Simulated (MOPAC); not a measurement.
# CH4BrClSi (SMILES C[SiH](Cl)Br): PM7-HH

Aim: the vertical ionisation energy of CH4BrClSi at PM7-HH, from 2 runs. 

The results are computed with MOPAC 23.2.5.

12 further runs of the same task are left out: 1 that didn't finish, 11 set aside as unsound or not needed.

### Step 1. Starting point

The species is CH4BrClSi (8 atoms), meant as a singlet with charge 0. As SMILES, `C[SiH](Cl)Br`. The shape was relaxed beforehand at PM7-HH.

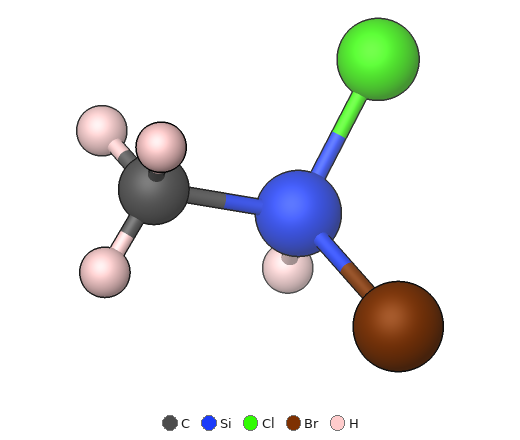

The structure, seen from a chosen angle (carbon dark grey, silicon blue, chlorine green, bromine brown, hydrogen pink).

### Step 2. Vibrational wavenumbers at PM7-HH

File mol.mop:

```
pm7-hh thermo(200,600,200) force aux(precision=6) t=10m threads=1
PM7-HH frequencies

C     -0.255995 1     0.960064 1     0.116251 1
Si     0.303786 1    -0.759427 1    -0.230248 1
Cl     1.636982 1    -1.308534 1     1.189967 1
Br    -1.414556 1    -2.121660 1    -0.234918 1
H     -0.986942 1     1.323582 1    -0.657856 1
H     -0.757671 1     1.005238 1     1.125060 1
H      0.619398 1     1.669010 1     0.128613 1
H      0.952480 1    -0.805493 1    -1.541365 1
```

Run with:

```bash
$ mopac mol.mop
```

mol.out:

```text
MOPAC v23.2.5
PM7-HH CALCULATION RESULTS
[...]
           Empirical Formula: C H4 Si Cl Br  =     8 atoms
      MOLECULAR POINT GROUP   :   C1
[...]
 DIPOLE           X         Y         Z       TOTAL
 POINT-CHG.    -1.703    -1.459    -1.479     2.687
 HYBRID        -0.290     0.459     0.477     0.723
 SUM           -1.993    -1.000    -1.002     2.445
          GRADIENT NORM =   0.04923
[...]
          ZERO POINT ENERGY      28.512 KCAL/MOL
[...]
 FREQUENCY           144.14         C 1 -- Si2         +17.7% (177.3%)     35.1%
[...]
 FREQUENCY           150.49         C 1 -- H 6         +33.1% (383.4%)      0.1%
[...]
 FREQUENCY          2285.30         Si2 -- H 8         +99.5% (100.0%)    100.0%
[...]
 FREQUENCY          2604.21         C 1 -- H 7         +50.8% ( 74.1%)     98.2%
[...]
 FREQUENCY          2607.06         C 1 -- H 5         +64.2% ( 83.3%)     99.4%
[...]
 FREQUENCY          2802.51         C 1 -- H 5         +34.5% ( 55.0%)     98.2%
[...]
   TEMP. (K)   PARTITION FUNCTION   H.O.F.    ENTHALPY  HEAT CAPACITY ENTROPY
                                   KCAL/MOL   CAL/MOLE    CAL/K/MOL  CAL/K/MOL
 298.00  VIB.     0.1383D+02                  2091.4745    13.8674    12.2380
         ROT.     0.3239D+06                   888.2803     2.9808    28.1949
         INT.     0.4479D+07                  2979.7548    16.8482    40.4328
         TRA.     0.1947D+28                  1480.4672     4.9680    41.1072
         TOT.                      -70.145    4460.2220    21.8162    81.5400
 200.00  VIB.     0.4341D+01                   928.8857     9.7443     7.5619
         ROT.     0.1781D+06                   596.1613     2.9808    27.0062
[...]
           FORCE CONSTANT IN CARTESIAN COORDINATES (Millidynes/A)
    ATOM   CHEMICAL       X               Y               Z
   NUMBER   SYMBOL  FORCE CONSTANT  FORCE CONSTANT  FORCE CONSTANT
      1       C        4.978441        5.695275        5.657772
      2      Si        4.104193        4.228635        4.289243
      3      Cl        0.518626        2.921194        0.198444
      4      Br        0.491236        0.824931        1.911771
      5       H        1.069638        3.542338        0.637499
      6       H        1.014712        1.337427        2.892827
      7       H        1.033232        1.432809        2.774456
      8       H        0.590022        0.865937        2.131993
[...]
 * JOB ENDED NORMALLY *
[...]
```

Run time: 0.18 s. Hardware: 1 thread of Intel Xeon 6975P-C (Granite Rapids), shared host.

### Step 3. The doublet cation: a single-point energy at PM7-HH

File calc.mop:

```
DISP CHARGE=1 1SCF PM7-HH AUX(PRECISION=6) T=10M THREADS=1
energy of CH4BrClSi

C     -0.255995 1     0.960064 1     0.116251 1
Si     0.303786 1    -0.759427 1    -0.230248 1
Cl     1.636982 1    -1.308534 1     1.189967 1
Br    -1.414556 1    -2.121660 1    -0.234918 1
H     -0.986942 1     1.323582 1    -0.657856 1
H     -0.757671 1     1.005238 1     1.125060 1
H      0.619398 1     1.669010 1     0.128613 1
H      0.952480 1    -0.805493 1    -1.541365 1
```

Run with:

```bash
$ mopac calc.mop
```

calc.out:

```text
MOPAC v23.2.5
PM7-HH CALCULATION RESULTS
[...]
           Empirical Formula: C H4 Si Cl Br  =     8 atoms
      MOLECULAR POINT GROUP   :   C1
[...]
     SCF FIELD WAS ACHIEVED
[...]
                              SUM =        164.96357 KCAL/MOL = FINAL HEAT OF FORMATION
          TOTAL ENERGY            =       -760.09566 EV
          ELECTRONIC ENERGY       =      -2092.21978 EV
          CORE-CORE REPULSION     =       1332.12413 EV
          COSMO AREA              =        133.70 SQUARE ANGSTROMS
          COSMO VOLUME            =        127.76 CUBIC ANGSTROMS
          IONIZATION POTENTIAL    =         15.774823 EV
          ALPHA SOMO LUMO (EV)    =        -15.783 -5.986
          BETA  SOMO LUMO (EV)    =        -15.775 -9.738
          NO. OF ALPHA ELECTRONS  =         13
          NO. OF BETA  ELECTRONS  =         12
          MOLECULAR WEIGHT        =        159.4851         POINT GROUP:  C1
[...]
                             CARTESIAN COORDINATES
   1    C       -0.255995000     0.960064000     0.116251000
   2   Si        0.303786000    -0.759427000    -0.230248000
   3   Cl        1.636982000    -1.308534000     1.189967000
   4   Br       -1.414556000    -2.121660000    -0.234918000
   5    H       -0.986942000     1.323582000    -0.657856000
   6    H       -0.757671000     1.005238000     1.125060000
   7    H        0.619398000     1.669010000     0.128613000
   8    H        0.952480000    -0.805493000    -1.541365000
           Empirical Formula: C H4 Si Cl Br  =     8 atoms
      MOLECULAR POINT GROUP   :   C1
[...]
              NET ATOMIC CHARGES AND DIPOLE CONTRIBUTIONS
  ATOM NO.   TYPE          CHARGE      No. of ELECS.   s-Pop       p-Pop       d-Pop
    1          C          -0.560474        4.5605     1.06119     3.49928
    2         Si           0.182541        3.8175     0.84334     2.72683     0.24729
    3         Cl          -0.057687        7.0577     1.98241     5.07168     0.00360
    4         Br           0.660187        6.3398     1.87450     4.46209     0.00323
    5          H           0.205012        0.7950     0.79499
    6          H           0.203930        0.7961     0.79607
    7          H           0.235340        0.7647     0.76466
    8          H           0.131150        0.8688     0.86885
 DIPOLE           X         Y         Z       TOTAL
 POINT-CHG.    -2.900     0.753    -2.485     3.893
 HYBRID        -0.186     0.090     0.558     0.595
 SUM           -3.086     0.843    -1.926     3.734
[...]
                    (S**2)  =    0.752532
[...]
 * JOB ENDED NORMALLY *
[...]
```

Wall time 0.08 s (1 thread of Intel Xeon 6975P-C (Granite Rapids), shared host).

### Step 4. Results

At PM7-HH:

| quantity | value |
| --- | --- |
| run 2, PM7-HH: heat of formation | -70.1 kcal/mol |
| run 2, PM7-HH: lowest harmonic wavenumber | 144 cm⁻¹ |
| run 2, PM7-HH: highest harmonic wavenumber | 2803 cm⁻¹ |
| run 2, PM7-HH: zero-point energy | 119.3 kJ/mol |
| doublet cation: total energy | -27.93300 Eh |
| doublet cation: HOMO energy (over α and β) | -15.78 eV |
| doublet cation: LUMO energy (over α and β) | -9.74 eV |
| doublet cation: dispersion energy | -1.72 kJ/mol |
| doublet cation: heat of formation | 165.0 kcal/mol |
| doublet cation: ⟨S²⟩ | 0.753 |
| vertical ionisation energy (to the doublet cation) | 10.195 eV |

**Reading.** The vertical ionisation energy comes to 10.20 eV (984 kJ/mol). All 18 modes (run 2, PM7-HH) are real, so the shape is a minimum at this level.
